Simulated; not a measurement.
**Y2Ge: one candidate structure**

Where does Y2Ge go from the start given, cubic Laves (C15) type (Fd-3m, No. 227)?

Program: an electronic-structure code. Level of theory: DFT r2SCAN, scalar-relativistic, plane waves, PAW. These are calculated values, not measurements.

## Step 1: The starting structure

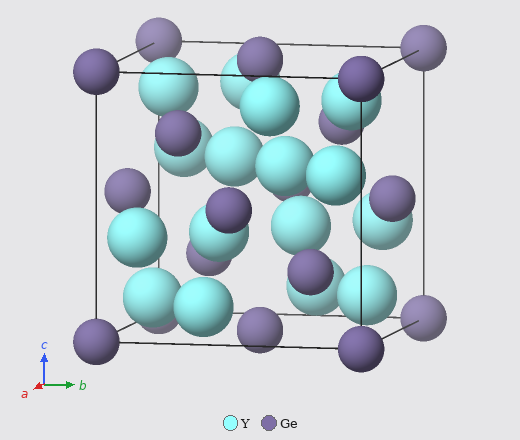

The starting structure, seen slightly off an axis (yttrium light teal, germanium purple). Atoms on the faces are drawn again on the opposite ones. The cell drawn here is the conventional one.

As a file:

```
Y Ge
1.0
     0.00000    4.15613    4.15613
     4.15613    0.00000    4.15613
     4.15613    4.15613    0.00000
Y Ge
4 2
Cartesian
  5.1952 5.1952 5.1952
  5.1952 3.1171 3.1171
  3.1171 3.1171 5.1952
  3.1171 5.1952 3.1171
  0.0000 0.0000 0.0000
  2.0781 2.0781 2.0781
```

## Step 2: Probe: one point at the start

Input file input.yaml:

```yaml
crystal:
  lattice:
    - [0.0, 4.1561323928, 4.1561323928]
    - [4.1561323928, 0.0, 4.1561323928]
    - [4.1561323928, 4.1561323928, 0.0]
  atoms:
    - { symbol: "Y", position: [0.625, 0.625, 0.625] }
    - { symbol: "Y", position: [0.125, 0.625, 0.625] }
    - { symbol: "Y", position: [0.625, 0.625, 0.125] }
    - { symbol: "Y", position: [0.625, 0.125, 0.625] }
    - { symbol: Ge, position: [0.0, 0.0, 0.0] }
    - { symbol: Ge, position: [0.25, 0.25, 0.25] }
basis:
  ecutwfc: 500
kpoints:
  mp_grid: { grid: [4, 4, 4] }
hamiltonian:
  xc: r2scan
scf:
  occupations: { method: gaussian, width: 0.1 }
  lower_state_search: "off"
output:
  forces: true
  stress: true
  eigenvalues: true
```

Started as:

```bash
> dft run input.yaml --threads 1 --pin off --max-ram 2560MiB --backend cpu --events-out ev --progress --plain --runs-dir out
```

The log of the run, cut to the lines that bear on the results:

```text
Warning: RAYON_NUM_THREADS=1 ignored (pool sized by the plan → 1); use --threads N
[...]
Pseudopotentials: kind: paw
Pseudopotential: Y, paw, valence charge 11, recommended cutoff 500 eV (meta_gga), Y.paw
Pseudopotential: Ge, paw, valence charge 14, recommended cutoff 500 eV (meta_gga), Ge.paw
Functional definition: r2SCAN
[...]
Crystal: 6 atoms, lattice volume = 143.581 Å³
Basis set: ecut = 500 eV, 3695 PW (Γ), exchange–correlation on 180×180×180 points (64 copies of the dense FFT grid, shifted against one another)
Bands: 44, of which v1, the nominal top of the filled ones, is band 36 counted from 1 (35 counted from 0)
Symmetry: 48 space group operations
[...]
SCF converged after 8 iterations
Free energy (F): -24042.187311 eV
[...]
E sigma→0 (E₀):  -24042.168711 eV
Entropy (-TS):   -0.037200 eV (-6.200 meV/atom)
Fermi energy:    11.608432 eV
[...]
--- Forces (eV/Å), atoms counted from 1 ---
  atom   1  Y      0.00000000    -0.00000000    -0.00000000
  atom   2  Y      0.00000000    -0.00000000     0.00000000
  atom   3  Y      0.00000000     0.00000000     0.00000000
  atom   4  Y      0.00000000    -0.00000000    -0.00000000
  atom   5  Ge     0.00000000     0.00000000     0.00000000
  atom   6  Ge     0.00000000    -0.00000000    -0.00000000
[...]
--- Stress (GPa, compression-positive) ---
        5.812469      -0.000000       0.000000
       -0.000000       5.812469      -0.000000
        0.000000      -0.000000       5.812469
  P = ⅓ Tr σ = 5.8125 GPa (58.125 kbar)
--- Band table (eV; the first three rows and the last of 8) ---
[...]
```

Run time: 8.2 s. Hardware: 1 thread of Intel Xeon Platinum 8488C (Sapphire Rapids), shared host; peak memory 0.85 GiB.

From the probe: pressure 5.8 GPa, largest force 0.00 eV/Å, gap on this mesh none (metal). With stress or forces this large, a rough relaxation on a coarse mesh goes ahead of the careful one.

[end of part 1 of 3]
